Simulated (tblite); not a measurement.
## Run report: C4H11NSi3, geometry relaxation (part 1 of 4)

System: C4H11NSi3.
Method: GFN2-xTB geometry optimisation, gas phase (tblite 0.8.0).

It belongs to a series of runs on one base structure; here: H on C replaced by ethynyl.

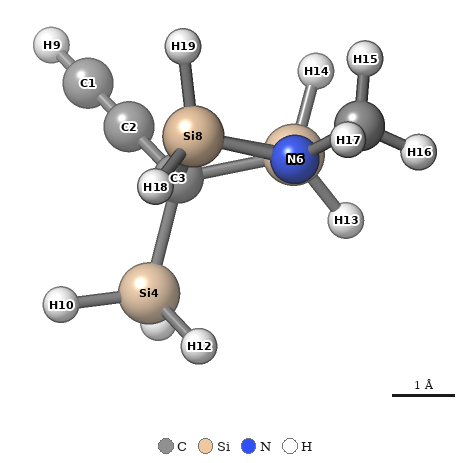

Fig. 1: The input geometry (ball-and-stick view, seen at a tilt; atoms are numbered from 1 in the order of the input).

Input
```
{"job": {"kind": "relax", "xc": "GFN2-xTB", "basis": "xTB"}, "charge": 0, "multiplicity": 1}
C     -2.869000     0.699700     1.835400
C     -2.044800     0.379400     1.029500
C     -1.027900    -0.025900     0.077200
Si    -1.795200    -0.720900    -1.568500
Si     0.388200     1.250700    -0.149500
N      1.495000    -0.041600    -0.055600
C      2.919900     0.100900     0.222700
Si     0.427500    -1.033300     0.822600
H     -3.616600     0.989900     2.544100
H     -2.639800    -1.919400    -1.260300
H     -2.669400     0.287000    -2.206100
H     -0.766800    -1.137700    -2.545800
H      0.467500     1.887700    -1.481200
H      0.609200     2.168800     0.986000
H      3.108600     0.532000     1.221400
H      3.399800     0.744500    -0.504600
H      3.426100    -0.870500     0.175000
H      0.531500    -2.442500     0.349500
H      0.646400    -0.839500     2.277100
```

The first line tells a small driver script what to run in tblite; the rest is the geometry in Å.

Run on 1 CPU thread, shared host.

Launched with:
```bash
OMP_NUM_THREADS=1 python <driver script> task.json out
```

Log
```
step      E/eV     max force
  0    -604.51508    2.346
  1    -604.60413    3.161
  2    -604.61975    2.690
  3    -604.67499    0.332
  4    -604.69134    0.341
  5    -604.75395    0.856
  6    -604.77281    0.478
  7    -604.79351    0.284
  8    -604.81095    0.537
  9    -604.83411    0.634
 10    -604.84951    0.352
 11    -604.85897    0.225
 12    -604.86536    0.218
 13    -604.87137    0.254
 14    -604.87709    0.200
 15    -604.88234    0.159
 16    -604.88772    0.220
 17    -604.89445    0.302
 18    -604.90274    0.289
 19    -604.91102    0.266
 20    -604.91692    0.167
 21    -604.92067    0.173
 22    -604.92321    0.149
 23    -604.92506    0.114
 24    -604.92678    0.106
 25    -604.92853    0.113
 26    -604.93008    0.102
 27    -604.93102    0.058
 28    -604.93138    0.036
 29    -604.93157    0.033
 30    -604.93176    0.039
 31    -604.93200    0.048
 32    -604.93227    0.041
 33    -604.93250    0.033
 34    -604.93264    0.029
 35    -604.93273    0.025
 36    -604.93283    0.027
 37    -604.93296    0.039
 38    -604.93312    0.046
 39    -604.93329    0.036
 40    -604.93343    0.024
 41    -604.93357    0.027
 42    -604.93373    0.034
 43    -604.93392    0.039
 44    -604.93408    0.032
 45    -604.93420    0.025
 46    -604.93430    0.034
 47    -604.93443    0.036
 48    -604.93459    0.043
 49    -604.93477    0.039
 50    -604.93490    0.022
 51    -604.93499    0.020
 52    -604.93508    0.023
 53    -604.93517    0.033
 54    -604.93526    0.031
 55    -604.93533    0.017
 56    -604.93538    0.016
 57    -604.93545    0.021
 58    -604.93553    0.032
 59    -604.93562    0.032
 60    -604.93570    0.021
 61    -604.93579    0.021
 62    -604.93590    0.033
 63    -604.93603    0.037
 64    -604.93616    0.036
 65    -604.93629    0.025
 66    -604.93643    0.031
 67    -604.93662    0.050
 68    -604.93689    0.064
 69    -604.93721    0.059
 70    -604.93755    0.054
 71    -604.93782    0.042
 72    -604.93795    0.020
 73    -604.93800    0.016
 74    -604.93801    0.010
 75    -604.93803    0.012
 76    -604.93805    0.015
 77    -604.93808    0.015
 78    -604.93810    0.010
 79    -604.93811    0.009
```

Trajectory as extended XYZ (Å, eV, eV/Å), 43 of the 80 frames kept, from step=0 to step=79
```
19
Properties=species:S:1:pos:R:3:forces:R:3 step=0 energy=-604.51508
C    -2.8690    0.6997    1.8354   -0.7880   0.2970   0.7150
C    -2.0448    0.3794    1.0295    0.7720  -0.4480  -0.8920
C    -1.0279   -0.0259    0.0772   -0.5450   0.1870   0.2140
Si   -1.7952   -0.7209   -1.5685   -0.0630  -0.1570   0.3890
Si    0.3882    1.2507   -0.1495   -0.6270   1.8550  -0.8550
N     1.4950   -0.0416   -0.0556    2.0480   0.0440  -0.0740
C     2.9199    0.1009    0.2227   -0.1800  -0.2900   0.0650
Si    0.4275   -1.0333    0.8226   -0.6460  -2.0970   0.8290
H    -3.6166    0.9899    2.5441    0.5500  -0.1970  -0.5090
H    -2.6398   -1.9194   -1.2603    0.2780   0.3920  -0.0170
H    -2.6694    0.2870   -2.2061    0.1490  -0.0700   0.1570
H    -0.7668   -1.1377   -2.5458   -0.1060   0.1250   0.2450
H     0.4675    1.8877   -1.4812    0.0370   0.0190   0.3010
H     0.6092    2.1688    0.9860   -0.2020   0.0410  -0.2180
H     3.1086    0.5320    1.2214   -0.1390  -0.1440  -0.2420
H     3.3998    0.7445   -0.5046   -0.1100   0.1970  -0.2130
H     3.4261   -0.8705    0.1750   -0.2610   0.0760   0.0540
H     0.5315   -2.4425    0.3495    0.0310   0.3860   0.2870
H     0.6464   -0.8395    2.2771   -0.1970  -0.2150  -0.2360
19
Properties=species:S:1:pos:R:3:forces:R:3 step=2 energy=-604.61975
C    -2.8628    0.6969    1.8278   -1.7790   0.6860   1.6900
C    -2.0499    0.3769    1.0300    1.7860  -0.8030  -1.8450
C    -1.0363   -0.0219    0.0803    0.1770   0.1040   0.2060
Si   -1.7966   -0.7248   -1.5570    0.0730   0.0940   0.2610
Si    0.3757    1.2931   -0.1711    0.2470  -0.5230   0.0840
N     1.5326   -0.0403   -0.0545   -1.3890   0.0370   0.3380
C     2.9211    0.0953    0.2242    0.4590   0.1870  -0.0610
Si    0.4140   -1.0831    0.8400    0.1800   0.4750  -0.3430
H    -3.6059    0.9863    2.5343    0.4180  -0.1510  -0.3870
H    -2.6318   -1.9081   -1.2605    0.1040   0.1470   0.0480
H    -2.6647    0.2847   -2.2011    0.1230  -0.0670   0.1480
H    -0.7701   -1.1338   -2.5379   -0.0830   0.1070   0.2350
H     0.4687    1.8904   -1.4755    0.0490   0.3410  -0.3400
H     0.6027    2.1712    0.9797   -0.2000   0.2020  -0.1090
H     3.1052    0.5280    1.2153    0.0420  -0.0310   0.0290
H     3.3963    0.7497   -0.5101   -0.0700   0.0340  -0.0400
H     3.4192   -0.8697    0.1767   -0.0110  -0.1720   0.0320
H     0.5326   -2.4349    0.3574    0.0610  -0.4190   0.0390
H     0.6401   -0.8467    2.2712   -0.1880  -0.2480   0.0150
19
Properties=species:S:1:pos:R:3:forces:R:3 step=4 energy=-604.69134
C    -2.8682    0.6987    1.8319    0.2140  -0.0970  -0.2470
C    -2.0420    0.3710    1.0193   -0.0670  -0.0410   0.0070
C    -1.0298   -0.0206    0.0822    0.1560   0.0140   0.0070
Si   -1.7948   -0.7226   -1.5501    0.0780   0.0910   0.2010
Si    0.3798    1.2863   -0.1721   -0.0080   0.0760  -0.1160
N     1.5111   -0.0386   -0.0456    0.0470   0.0870   0.2250
C     2.9262    0.0978    0.2224   -0.1580  -0.0310  -0.0570
Si    0.4166   -1.0781    0.8339   -0.0520  -0.1040  -0.0300
H    -3.6008    0.9846    2.5297    0.0800  -0.0260  -0.0770
H    -2.6287   -1.9038   -1.2591    0.0750   0.1040   0.0730
H    -2.6612    0.2830   -2.1968    0.1020  -0.0330   0.1420
H    -0.7722   -1.1308   -2.5314   -0.0420   0.0910   0.2020
H     0.4700    1.8986   -1.4823    0.0460   0.2230  -0.1380
H     0.5970    2.1763    0.9761   -0.1950   0.1610  -0.1500
H     3.1059    0.5269    1.2153    0.0220  -0.0350  -0.0300
H     3.3943    0.7512   -0.5121   -0.0840   0.0430  -0.0800
H     3.4181   -0.8734    0.1775   -0.0800  -0.0570   0.0030
H     0.5342   -2.4436    0.3594    0.0520  -0.2220   0.0840
H     0.6347   -0.8536    2.2709   -0.1850  -0.2440  -0.0190
19
Properties=species:S:1:pos:R:3:forces:R:3 step=6 energy=-604.77281
C    -2.8521    0.6896    1.8075    0.3200  -0.1390  -0.3270
C    -2.0319    0.3509    0.9948   -0.1600   0.1870   0.3550
C    -0.9994   -0.0144    0.0878    0.0890  -0.0830  -0.1380
Si   -1.7807   -0.7074   -1.5038    0.0420   0.0520  -0.1640
Si    0.3812    1.3056   -0.2015    0.0020   0.1160  -0.0200
N     1.4915   -0.0222    0.0023    0.3570   0.0740  -0.1280
C     2.9186    0.0962    0.2133   -0.1360  -0.0420   0.0960
Si    0.4087   -1.1087    0.8265    0.0460  -0.0580   0.0360
H    -3.5742    0.9756    2.5043   -0.1690   0.0380   0.1060
H    -2.6091   -1.8764   -1.2446   -0.1180  -0.1720   0.1980
H    -2.6383    0.2754   -2.1657   -0.0580   0.1770   0.0690
H    -0.7822   -1.1104   -2.4868    0.2090  -0.0140  -0.0270
H     0.4798    1.9472   -1.5115    0.0400   0.0210   0.0700
H     0.5542    2.2114    0.9437   -0.1600   0.1680  -0.1670
H     3.1095    0.5179    1.2074    0.1240   0.0250  -0.0440
H     3.3753    0.7609   -0.5288   -0.1690  -0.1980   0.0700
H     3.4000   -0.8871    0.1792   -0.1360   0.1480  -0.1280
H     0.5452   -2.4882    0.3794    0.0330  -0.0690   0.0350
H     0.5940   -0.9067    2.2655   -0.1540  -0.2310   0.1080
19
Properties=species:S:1:pos:R:3:forces:R:3 step=8 energy=-604.81095
C    -2.8404    0.6825    1.7899   -0.3680   0.1470   0.3630
C    -2.0181    0.3458    0.9887    0.4100  -0.0040  -0.1440
C    -0.9768   -0.0153    0.0839   -0.0990   0.0110   0.0180
Si   -1.7715   -0.6973   -1.4898   -0.1420  -0.1950  -0.2290
Si    0.3844    1.3207   -0.2187    0.0490  -0.0800   0.0520
N     1.4936   -0.0084    0.0218   -0.2540  -0.0620  -0.0880
C     2.9088    0.0945    0.2152    0.1260   0.0620   0.0740
Si    0.4107   -1.1270    0.8222    0.1720   0.0710  -0.0260
H    -3.5666    0.9712    2.4927    0.0210  -0.0450  -0.0910
H    -2.6055   -1.8720   -1.2211   -0.0200  -0.0350   0.1490
H    -2.6298    0.2852   -2.1422   -0.0980   0.2140   0.0270
H    -0.7712   -1.0997   -2.4636    0.2510  -0.0540  -0.1260
H     0.4887    1.9776   -1.5241    0.0430  -0.0560   0.0930
H     0.5166    2.2458    0.9122   -0.1150   0.1830  -0.1090
H     3.1220    0.5151    1.2011    0.1570   0.0710   0.0880
H     3.3524    0.7522   -0.5341   -0.0250  -0.0830  -0.0240
H     3.3804   -0.8864    0.1704   -0.0240  -0.0370  -0.1140
H     0.5543   -2.5195    0.3936    0.0320   0.0860   0.0100
H     0.5581   -0.9559    2.2709   -0.1150  -0.1940   0.0760
19
Properties=species:S:1:pos:R:3:forces:R:3 step=9 energy=-604.83411
C    -2.8363    0.6794    1.7825   -0.4310   0.1760   0.4310
C    -2.0039    0.3473    0.9899    0.4310  -0.0420  -0.2140
C    -0.9658   -0.0169    0.0798   -0.1840   0.0320   0.0510
Si   -1.7701   -0.6969   -1.4918   -0.1610  -0.2280  -0.1580
Si    0.3875    1.3279   -0.2265   -0.0170  -0.1410   0.0840
N     1.4934   -0.0016    0.0280   -0.3830  -0.1090   0.0280
C     2.9040    0.0947    0.2198    0.1880   0.0730   0.0090
Si    0.4176   -1.1351    0.8196    0.0890   0.0930   0.0020
H    -3.5653    0.9684    2.4859    0.0890  -0.0690  -0.1500
H    -2.6060   -1.8733   -1.2006    0.0510   0.0650   0.0800
H    -2.6290    0.2999   -2.1275   -0.0630   0.1430   0.0220
H    -0.7543   -1.0959   -2.4552    0.1660  -0.0480  -0.1130
H     0.4956    1.9928   -1.5271    0.0530  -0.0830   0.0630
H     0.4901    2.2730    0.8890   -0.0800   0.1660  -0.0680
H     3.1356    0.5162    1.2000    0.1230   0.0600   0.1200
H     3.3367    0.7421   -0.5369    0.1050   0.0710  -0.1230
H     3.3669   -0.8850    0.1600    0.0550  -0.1660  -0.0540
H     0.5609   -2.5351    0.4022    0.0440   0.1610  -0.0150
H     0.5325   -0.9925    2.2778   -0.0780  -0.1540   0.0040
19
Properties=species:S:1:pos:R:3:forces:R:3 step=11 energy=-604.85897
C    -2.8358    0.6779    1.7795    0.0190   0.0040   0.0140
C    -1.9839    0.3544    0.9976   -0.0210   0.0280   0.0290
C    -0.9633   -0.0196    0.0741   -0.1230  -0.0210  -0.0060
Si   -1.7748   -0.7054   -1.5043   -0.0130  -0.0290  -0.0100
Si    0.3871    1.3303   -0.2292   -0.1260  -0.0800   0.0730
N     1.4878    0.0010    0.0340   -0.0100  -0.0130   0.1700
C     2.9041    0.0964    0.2250    0.0850  -0.0060  -0.0990
Si    0.4259   -1.1394    0.8198   -0.1570   0.0440   0.0530
H    -3.5657    0.9641    2.4769    0.0010  -0.0170  -0.0320
H    -2.6063   -1.8748   -1.1746    0.0570   0.0730  -0.0050
H    -2.6320    0.3227   -2.1115    0.0280  -0.0250   0.0300
H    -0.7279   -1.0950   -2.4535   -0.0350  -0.0120  -0.0170
H     0.5056    2.0016   -1.5251    0.0620  -0.1090   0.0200
H     0.4592    2.3090    0.8613   -0.0450   0.0940  -0.0440
H     3.1561    0.5202    1.2032    0.0310  -0.0240  -0.0140
H     3.3259    0.7339   -0.5448    0.1480   0.1350  -0.1020
H     3.3553   -0.8892    0.1462    0.0710  -0.1080   0.0370
H     0.5701   -2.5412    0.4091    0.0610   0.1570  -0.0600
H     0.5029   -1.0376    2.2857   -0.0350  -0.0890  -0.0380
19
Properties=species:S:1:pos:R:3:forces:R:3 step=13 energy=-604.87137
C    -2.8356    0.6783    1.7808    0.1810  -0.0610  -0.1460
C    -1.9774    0.3595    1.0026   -0.2330   0.0330   0.0960
C    -0.9715   -0.0223    0.0714    0.0290  -0.0400  -0.0330
Si   -1.7779   -0.7111   -1.5115    0.0920   0.1190   0.0370
Si    0.3787    1.3257   -0.2247   -0.0270   0.0240   0.0270
N     1.4853    0.0013    0.0468    0.1880   0.1080   0.1200
C     2.9108    0.0967    0.2208   -0.0220  -0.0380  -0.0480
Si    0.4188   -1.1375    0.8236   -0.1240   0.0170   0.0210
H    -3.5667    0.9615    2.4719   -0.0940   0.0350   0.0850
H    -2.6032   -1.8714   -1.1648   -0.0120  -0.0250  -0.0170
H    -2.6319    0.3304   -2.1039    0.0410  -0.0690   0.0110
H    -0.7195   -1.0962   -2.4554   -0.1030   0.0020   0.0190
H     0.5139    1.9954   -1.5216    0.0470  -0.1310   0.0240
H     0.4445    2.3291    0.8477   -0.0510   0.0250  -0.0510
H     3.1668    0.5201    1.2028    0.0250  -0.0680  -0.1470
H     3.3320    0.7389   -0.5540    0.0300  -0.0170   0.0380
H     3.3560   -0.8973    0.1429    0.0210   0.0700   0.0220
H     0.5779   -2.5312    0.4068    0.0530   0.0650  -0.0950
H     0.4893   -1.0609    2.2870   -0.0410  -0.0510   0.0370
19
Properties=species:S:1:pos:R:3:forces:R:3 step=15 energy=-604.88234
C    -2.8328    0.6780    1.7808   -0.0440   0.0170   0.0420
C    -1.9768    0.3614    1.0029   -0.1090  -0.0470  -0.0660
C    -0.9757   -0.0259    0.0689    0.0790   0.0490   0.0520
Si   -1.7747   -0.7091   -1.5124    0.0350   0.0480   0.0550
Si    0.3709    1.3233   -0.2202    0.1200   0.0780   0.0110
N     1.4874    0.0099    0.0718    0.0210   0.0850   0.0210
C     2.9173    0.0955    0.2134   -0.0470  -0.0050   0.0430
Si    0.4057   -1.1356    0.8273    0.1070   0.0040   0.0100
H    -3.5698    0.9598    2.4685   -0.0470   0.0280   0.0590
H    -2.5988   -1.8669   -1.1550   -0.0200  -0.0360  -0.0370
H    -2.6277    0.3336   -2.0933   -0.0030  -0.0220  -0.0370
H    -0.7184   -1.0957   -2.4530   -0.0700  -0.0090  -0.0180
H     0.5264    1.9837   -1.5191    0.0290  -0.1330  -0.0080
H     0.4219    2.3544    0.8275   -0.0600  -0.0130  -0.0290
H     3.1809    0.5151    1.1925    0.0940  -0.0200  -0.0770
H     3.3383    0.7427   -0.5620   -0.0600  -0.1250   0.0780
H     3.3569   -0.9022    0.1406   -0.0030   0.1030  -0.0430
H     0.5905   -2.5204    0.3989    0.0340   0.0120  -0.1210
H     0.4687   -1.0926    2.2909   -0.0560  -0.0130   0.0640
19
Properties=species:S:1:pos:R:3:forces:R:3 step=17 energy=-604.89445
C    -2.8323    0.6787    1.7829   -0.2240   0.0780   0.1870
C    -1.9846    0.3599    0.9985    0.0600  -0.0810  -0.1510
C    -0.9732   -0.0253    0.0708    0.0270   0.1260   0.1390
Si   -1.7687   -0.7034   -1.5081   -0.0680  -0.0830   0.0650
Si    0.3714    1.3271   -0.2147    0.0910   0.0420   0.0170
N     1.4906    0.0263    0.1031   -0.1630  -0.0520  -0.0190
C     2.9202    0.0939    0.2089    0.0090   0.0370   0.0920
Si    0.4006   -1.1339    0.8328    0.2190  -0.0150   0.0430
H    -3.5764    0.9597    2.4684    0.0440  -0.0070  -0.0270
H    -2.5949   -1.8639   -1.1458    0.0190   0.0210  -0.0590
H    -2.6229    0.3364   -2.0833   -0.0370   0.0230  -0.0670
H    -0.7218   -1.0956   -2.4511   -0.0160  -0.0210  -0.0600
H     0.5437    1.9611   -1.5187    0.0330  -0.0850  -0.1100
H     0.3891    2.3847    0.8010   -0.0430   0.0180   0.0500
H     3.2063    0.5084    1.1763    0.1550   0.0730   0.1400
H     3.3396    0.7371   -0.5662   -0.0720  -0.0640  -0.0430
H     3.3567   -0.9009    0.1335   -0.0140  -0.0420  -0.0870
H     0.6082   -2.5085    0.3804    0.0250   0.0130  -0.1210
H     0.4386   -1.1325    2.3005   -0.0450   0.0190   0.0110
19
Properties=species:S:1:pos:R:3:forces:R:3 step=19 energy=-604.91102
C    -2.8383    0.6816    1.7906   -0.0940   0.0190   0.0390
C    -2.0038    0.3565    0.9917    0.0880   0.0060   0.0230
C    -0.9682   -0.0165    0.0824   -0.0370   0.0360   0.0930
Si   -1.7635   -0.6994   -1.4987   -0.0490  -0.0560   0.0460
Si    0.3771    1.3367   -0.2035   -0.0700   0.0030  -0.0080
N     1.4924    0.0470    0.1470   -0.0450  -0.1110   0.0130
C     2.9243    0.0932    0.2099    0.0930   0.0410   0.1020
Si    0.4070   -1.1317    0.8461    0.0530  -0.0380   0.0460
H    -3.5879    0.9609    2.4711    0.0420  -0.0180  -0.0430
H    -2.5896   -1.8607   -1.1380    0.0200   0.0280  -0.0490
H    -2.6193    0.3412   -2.0756   -0.0160  -0.0020  -0.0460
H    -0.7298   -1.0983   -2.4552   -0.0140  -0.0060  -0.0310
H     0.5724    1.9156   -1.5255    0.0450  -0.0240  -0.1740
H     0.3392    2.4293    0.7675    0.0040   0.0490   0.1110
H     3.2566    0.5041    1.1619    0.1140   0.0910   0.2230
H     3.3365    0.7230   -0.5751   -0.0900   0.0600  -0.1510
H     3.3557   -0.9004    0.1161   -0.0710  -0.1520  -0.0550
H     0.6367   -2.4858    0.3402    0.0220   0.0280  -0.0800
H     0.3927   -1.1871    2.3161    0.0040   0.0450  -0.0580
19
Properties=species:S:1:pos:R:3:forces:R:3 step=21 energy=-604.92067
C    -2.8454    0.6839    1.7959    0.0530  -0.0390  -0.1020
C    -2.0146    0.3562    0.9924    0.0550   0.0650   0.1510
C    -0.9684   -0.0103    0.0939   -0.0040  -0.0750  -0.0270
Si   -1.7630   -0.6992   -1.4920    0.0260   0.0460   0.0030
Si    0.3774    1.3421   -0.1969   -0.0520  -0.0270  -0.0440
N     1.4945    0.0524    0.1675    0.0880   0.0350   0.0550
C     2.9316    0.0948    0.2167    0.0520   0.0030   0.0180
Si    0.4134   -1.1312    0.8558   -0.0850  -0.0060  -0.0450
H    -3.5945    0.9621    2.4738   -0.0320   0.0020   0.0090
H    -2.5873   -1.8597   -1.1407   -0.0160  -0.0180  -0.0130
H    -2.6192    0.3411   -2.0780    0.0180  -0.0370  -0.0060
H    -0.7380   -1.1012   -2.4616   -0.0320   0.0160   0.0270
H     0.5888    1.8848   -1.5371    0.0270  -0.0260  -0.0670
H     0.3185    2.4491    0.7608    0.0310   0.0050   0.0560
H     3.2880    0.5064    1.1657    0.0240   0.0070   0.0500
H     3.3302    0.7176   -0.5850   -0.1020   0.0420  -0.0330
H     3.3525   -0.9055    0.1051   -0.0920  -0.0370   0.0250
H     0.6517   -2.4689    0.3113    0.0160   0.0140  -0.0380
H     0.3738   -1.2053    2.3213    0.0270   0.0300  -0.0180
19
Properties=species:S:1:pos:R:3:forces:R:3 step=23 energy=-604.92506
C    -2.8489    0.6838    1.7949    0.0080  -0.0160  -0.0400
C    -2.0104    0.3587    0.9994    0.0710   0.0270   0.0810
C    -0.9694   -0.0121    0.0968    0.0150  -0.0280  -0.0420
Si   -1.7631   -0.6979   -1.4896   -0.0050   0.0130  -0.0110
Si    0.3754    1.3413   -0.1983    0.0380   0.0020  -0.0210
N     1.4976    0.0530    0.1716    0.0130   0.0880   0.0720
C     2.9367    0.0963    0.2212   -0.0500   0.0000  -0.0070
Si    0.4125   -1.1312    0.8548   -0.0180   0.0110  -0.0480
H    -3.5964    0.9625    2.4748   -0.0240   0.0020   0.0030
H    -2.5880   -1.8606   -1.1457   -0.0140  -0.0130  -0.0010
H    -2.6191    0.3373   -2.0822    0.0080  -0.0140   0.0010
H    -0.7432   -1.1012   -2.4628   -0.0060   0.0150   0.0250
H     0.5920    1.8767   -1.5456    0.0060  -0.0420   0.0250
H     0.3216    2.4478    0.7685    0.0270  -0.0580  -0.0320
H     3.2945    0.5089    1.1733    0.0020  -0.0410  -0.0790
H     3.3217    0.7198   -0.5890   -0.0510  -0.0030   0.0560
H     3.3462   -0.9098    0.1051   -0.0470   0.0450   0.0460
H     0.6538   -2.4646    0.3022    0.0090   0.0020  -0.0250
H     0.3766   -1.1993    2.3196    0.0200   0.0090  -0.0030
```

The GFN2-xTB geometry optimisation behind this (19 atoms in its input) took 0.81 s of wall time on one thread of Arm Neoverse V1, with a peak memory of 0.18 GiB. The machine was shared with other jobs, which can slow a run.
